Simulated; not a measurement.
# Phonon dispersion of MoS₂

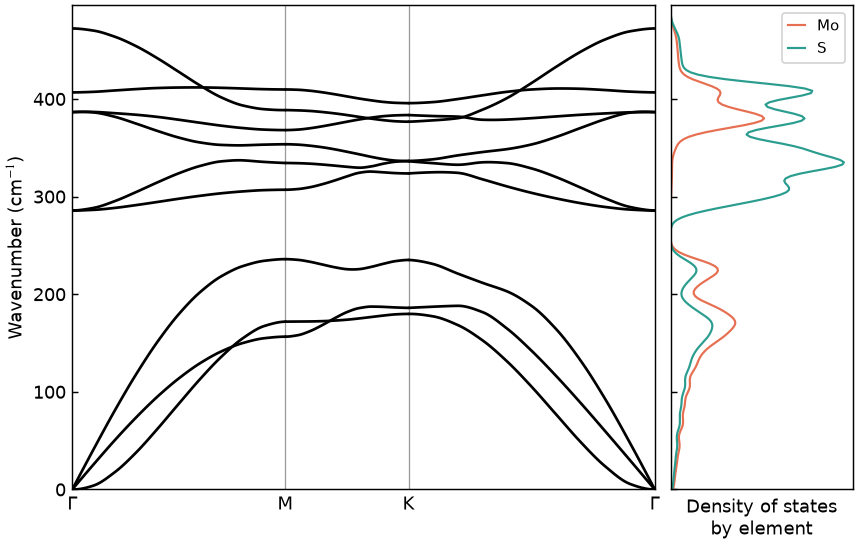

A single layer of MoS₂ with a hexagonal cell, 3.1 Å from its lowest to its highest nuclei; a = 3.141 Å in the plane. The plot shows phonons computed with PBEsol by linear response on a 6 × 6 × 1 mesh of wavevectors (a plane-wave cutoff of 420 eV and 12 × 12 × 1 k-points). The density of states beside it is slightly smoothed.

With three atoms in the primitive cell there are nine branches, three of them acoustic. The top of the dispersion is 472 cm⁻¹, reached at Γ. Between 236 and 286 cm⁻¹ there are no modes; this gap parts the acoustic from the optical branches. Mo has most of the kinetic energy under the gap (about 60 %), S over it (about 80 %). Half of the modes lie below 331 cm⁻¹. With these modes the heat capacity at 300 K is 84 % of the Dulong–Petit value.

| point | frequencies (cm⁻¹) |
| --- | --- |
| Γ | 0.0 (3×), 286 (2×), 386 (2×), 407, 472 |
| M | 156, 172, 236, 307, 334, 354, 368, 389, 410 |
| K | 180, 186, 235, 324, 336, 336, 377, 384, 396 |

Cost of the run (DFPT phonons, PBEsol, MoS2, 3 atoms, k-mesh 12×12×1, cutoff 420 eV, q-mesh 6×6×1): 6.5 min of wall time on 8 threads of Arm Neoverse N1, shared host.
